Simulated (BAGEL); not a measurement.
# B3LYP/def2-SVP (density fitting with qzvpp-jkfit) run of CH4BFO2 (SMILES COB(O)F)

Aim: the energy change on altering one bond length of CH4BFO2 at B3LYP/def2-SVP (density fitting with qzvpp-jkfit), from 2 runs. 

The results are computed with BAGEL 1.2.2.

## (1) The molecule

CH4BFO2 has 9 atoms, charge 0, and is taken as a singlet. SMILES: `COB(O)F`. The shape is that of a PBE0-D4/def2-TZVP optimisation. This is one conformer, not always the lowest.

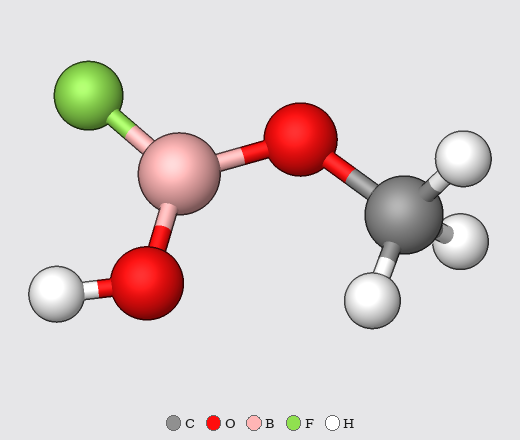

The structure, seen from a chosen angle (carbon grey, oxygen red, boron pink, fluorine green, hydrogen white).

## (2) A single-point energy at B3LYP/def2-SVP (density fitting with qzvpp-jkfit)

The input, input.json:

```json
{ "bagel": [

{
  "title": "molecule",
  "basis": "svp",
  "df_basis": "qzvpp-jkfit",
  "angstrom": true,
  "geometry": [
    { "atom": "C", "xyz": [      -0.649300,       0.491300,      -1.085900 ] },
    { "atom": "O", "xyz": [      -0.487000,       0.689600,       0.304600 ] },
    { "atom": "B", "xyz": [       0.320400,      -0.085100,       1.049500 ] },
    { "atom": "O", "xyz": [       1.040400,      -1.114300,       0.524700 ] },
    { "atom": "F", "xyz": [       0.401500,       0.187700,       2.355300 ] },
    { "atom": "H", "xyz": [      -1.701500,       0.285200,      -1.291400 ] },
    { "atom": "H", "xyz": [      -0.040700,      -0.337700,      -1.451200 ] },
    { "atom": "H", "xyz": [      -0.363100,       1.407000,      -1.606600 ] },
    { "atom": "H", "xyz": [       1.567700,      -1.570100,       1.184000 ] }
  ]
},

{
  "title": "ks",
  "xc_func": "b3lyp",
  "charge": 0
},

{
  "title": "print",
  "file": "orbitals.molden",
  "orbitals": true
}

]}
```

Launch:

```console
$ BAGEL_NUM_THREADS=1 BAGEL input.json > input.out
```

What it wrote:

```text
* using 1 threads per process

  ===============================================================
  ===============================================================

  *** Geometry ***

  { "atom" : "C", "xyz" : [     -1.226999,      0.928422,     -2.052054 ] },
  { "atom" : "O", "xyz" : [     -0.920297,      1.303155,      0.575611 ] },
  { "atom" : "B", "xyz" : [      0.605468,     -0.160816,      1.983268 ] },
  { "atom" : "O", "xyz" : [      1.966071,     -2.105722,      0.991539 ] },
  { "atom" : "F", "xyz" : [      0.758725,      0.354702,      4.450872 ] },
  { "atom" : "H", "xyz" : [     -3.215369,      0.538950,     -2.440392 ] },
  { "atom" : "H", "xyz" : [     -0.076912,     -0.638161,     -2.742371 ] },
  { "atom" : "H", "xyz" : [     -0.686160,      2.658845,     -3.036034 ] },
  { "atom" : "H", "xyz" : [      2.962524,     -2.967059,      2.237436 ] },

  Number of auxiliary basis functions:      453

  Since a DF basis is specified, we compute 2- and 3-index integrals:
    o Being stored without compression. Storage requirement is 0.029 GB

  Number of basis functions:       90
  Number of electrons      :       40

    * METHOD: MOLECULE                             0.19

  *** Kohn-Sham DFT ***

    * Removing 17001 points whose weight is below 1.00e-10
    * Grid points: 117153

  === Nuclear Repulsion ===
   174.2211037082

       - DIIS with orbital gradients will be used.

  === KS iteration (b3lyp / svp) ===
      0       -275.76039784          0.12209900           0.43
      1       -183.94337755          0.17905459           0.43
      2       -207.73063824          0.19665585           0.40
      3       -293.25886393          0.11184937           0.42
      4       -312.11597033          0.06627434           0.41
      5       -306.67339635          0.09114091           0.44
      6       -315.21891578          0.02704989           0.43
      7       -315.44336854          0.01651596           0.43
      8       -315.54109088          0.00872115           0.45
      9       -315.57320432          0.00377269           0.42
     10       -315.57876067          0.00181382           0.40
     11       -315.58008728          0.00061080           0.41
     12       -315.58025740          0.00016838           0.41
     13       -315.58027143          0.00003579           0.42
     14       -315.58027101          0.00004523           0.42
     15       -315.58027197          0.00000418           0.42
     16       -315.58027198          0.00000189           0.42
     17       -315.58027198          0.00000079           0.42
     18       -315.58027198          0.00000033           0.42
     19       -315.58027198          0.00000009           0.41
     20       -315.58027198          0.00000003           0.41
     21       -315.58027198          0.00000003           0.41
     22       -315.58027198          0.00000001           0.41
    * SCF iteration converged.

    * Permanent dipole moment:
           (   -0.278920,     0.473726,     0.467292) a.u.

    * METHOD: KS                                  10.38

    * METHOD: PRINT                                0.01

  ===============================================================
```

Wall time 11 s (1 thread of Intel Xeon 6975P-C (Granite Rapids), shared host); peak memory 0.48 GiB.

## (3) The distorted shape at the same level

The input, input.json:

```json
{ "bagel": [

{
  "title": "molecule",
  "basis": "svp",
  "df_basis": "qzvpp-jkfit",
  "angstrom": true,
  "geometry": [
    { "atom": "C", "xyz": [      -0.714179,       0.273064,      -2.130522 ] },
    { "atom": "O", "xyz": [      -0.551879,       0.471364,      -0.740022 ] },
    { "atom": "B", "xyz": [       0.255521,      -0.303336,       0.004878 ] },
    { "atom": "O", "xyz": [       0.975521,      -1.332536,      -0.519922 ] },
    { "atom": "F", "xyz": [       0.401500,       0.187700,       2.355300 ] },
    { "atom": "H", "xyz": [      -1.766379,       0.066964,      -2.336022 ] },
    { "atom": "H", "xyz": [      -0.105579,      -0.555936,      -2.495822 ] },
    { "atom": "H", "xyz": [      -0.427979,       1.188764,      -2.651222 ] },
    { "atom": "H", "xyz": [       1.502821,      -1.788336,       0.139378 ] }
  ]
},

{
  "title": "ks",
  "xc_func": "b3lyp"
},

{
  "title": "print",
  "file": "orbitals.molden",
  "orbitals": true
}

]}
```

Launch:

```console
$ BAGEL_NUM_THREADS=1 BAGEL input.json > input.out
```

What it wrote:

```text
* using 1 threads per process

  ===============================================================
  ===============================================================

  *** Geometry ***

  { "atom" : "C", "xyz" : [     -1.349603,      0.516016,     -4.026103 ] },
  { "atom" : "O", "xyz" : [     -1.042900,      0.890749,     -1.398439 ] },
  { "atom" : "B", "xyz" : [      0.482865,     -0.573222,      0.009218 ] },
  { "atom" : "O", "xyz" : [      1.843468,     -2.518128,     -0.982510 ] },
  { "atom" : "F", "xyz" : [      0.758725,      0.354702,      4.450872 ] },
  { "atom" : "H", "xyz" : [     -3.337973,      0.126544,     -4.414442 ] },
  { "atom" : "H", "xyz" : [     -0.199515,     -1.050567,     -4.716420 ] },
  { "atom" : "H", "xyz" : [     -0.808763,      2.246438,     -5.010083 ] },
  { "atom" : "H", "xyz" : [      2.839920,     -3.379465,      0.263386 ] },

  Number of auxiliary basis functions:      453

  Since a DF basis is specified, we compute 2- and 3-index integrals:
    o Being stored without compression. Storage requirement is 0.029 GB

  Number of basis functions:       90
  Number of electrons      :       40

    * METHOD: MOLECULE                             0.20

  *** Kohn-Sham DFT ***

    * Removing 15871 points whose weight is below 1.00e-10
    * Grid points: 118283

  === Nuclear Repulsion ===
   153.7220142786

       - DIIS with orbital gradients will be used.

  === KS iteration (b3lyp / svp) ===
      0       -282.40149689          0.12006107           0.48
      1       -206.94527675          0.19745941           0.41
      2       -277.44895398          0.13314122           0.43
      3       -305.57994988          0.12198187           0.44
      4       -311.04557752          0.06639572           0.44
      5       -313.96365762          0.04966321           0.43
      6       -315.18095721          0.01915290           0.44
      7       -315.29063130          0.01416302           0.44
      8       -315.30383882          0.01088089           0.43
      9       -315.39255439          0.00338297           0.44
     10       -315.39824358          0.00125692           0.46
     11       -315.39917593          0.00020953           0.45
     12       -315.39920220          0.00007337           0.42
     13       -315.39920409          0.00003715           0.44
     14       -315.39920399          0.00003903           0.43
     15       -315.39920488          0.00000346           0.40
     16       -315.39920489          0.00000234           0.41
     17       -315.39920489          0.00000040           0.42
     18       -315.39920489          0.00000014           0.42
     19       -315.39920489          0.00000004           0.42
     20       -315.39920489          0.00000001           0.43
    * SCF iteration converged.

    * Permanent dipole moment:
           (   -0.151379,     0.821940,     2.236504) a.u.

    * METHOD: KS                                   9.78

    * METHOD: PRINT                                0.01

  ===============================================================
```

It took 10 s on 1 thread of Intel Xeon 6975P-C (Granite Rapids), shared host; peak memory 0.48 GiB.

## (4) Results

Level: B3LYP/def2-SVP (density fitting with qzvpp-jkfit).

| quantity | value |
| --- | --- |
| first shape: total energy | -315.58027 Eh |
| first shape: dipole moment | 1.83 D |
| first shape: HOMO energy | -8.31 eV |
| first shape: LUMO energy | 1.17 eV |
| first shape: HOMO–LUMO gap | 9.49 eV |
| distorted shape: total energy | -315.39920 Eh |
| distorted shape: dipole moment | 6.07 D |
| distorted shape: HOMO energy | -7.21 eV |
| distorted shape: LUMO energy | -2.63 eV |
| distorted shape: HOMO–LUMO gap | 4.58 eV |
| energy change with the B3–F5 bond stretched from 1.336 to 2.406 Å | 4.927 eV |

**Reading.** With the B3–F5 bond stretched from 1.336 to 2.406 Å the energy rises by 4.93 eV (475 kJ/mol). The first shape isn't relaxed at this level, so the change isn't measured from a minimum.
